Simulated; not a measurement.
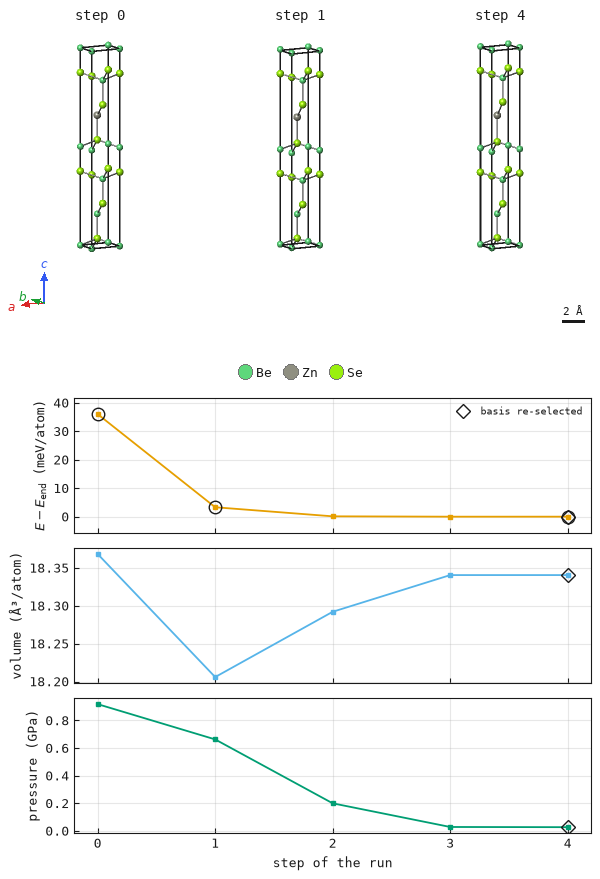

Frames of a relaxation of solid Be5ZnSe6 (a generated structure, set up in P3m1) (coarse preliminary run), marked on the history of the run. Style: ball-and-stick. Shown: the cell of the calculation, from a free direction.

Computed with DFT PBE, scalar-relativistic, plane waves, PAW. Set-up: plane-wave cutoff 420 eV; k-point mesh 6 × 6 × 1; occupations gaussian; smearing width 0.1 eV; no spin polarisation; cell and atoms relaxed; force threshold 0.04 eV/Å; at most 70 steps.

Q: Describe the path.

A: The energy falls by 36.0 meV per atom in 3 accepted moves (4 points after the start). The largest force component goes from 2 to 0.018 eV/Å. The pressure goes from 0.92 to 0.03 GPa. At 1 point the geometry stayed and the basis and grid were re-selected for the new cell (energy shift of less than 0.05 meV per atom at most each time). A Se atom moves most relative to the cell: 0.23 Å along +c. By element the largest moves are Se 0.23 Å, Be 0.17 Å, Zn 0.05 Å. The volume changes by −0.2 %, with a = b 3.731 → 3.724 Å (−0.2 %), c 18.280 → 18.321 Å (+0.2 %). Among the contacts that change: Se–Zn 2.285 → 2.452 Å, Se–Zn 2.285 → 2.389 Å, Be–Se 2.285 → 2.230 Å, Be–Se 2.285 → 2.271 Å. Among the angles between lasting bonds that change: Se–Zn–Se 109.5° → 102.4°, Zn–Se–Zn 109.5° → 102.4°, Be–Se–Zn 109.5° → 115.8°. The space group stays P3m1 (No. 156). The run took 49 s on 1 thread of Arm Neoverse V2, on a shared host, peak memory 0.46 GiB. Energy changes below include the shifts from bases selected anew. From step 0 to 1: Se atoms move most (0.19 Å), volume −0.9 %, energy −32.7 meV per atom. From step 1 to 4: a Se atom moves most (0.04 Å), volume +0.7 %, energy −3.3 meV per atom.
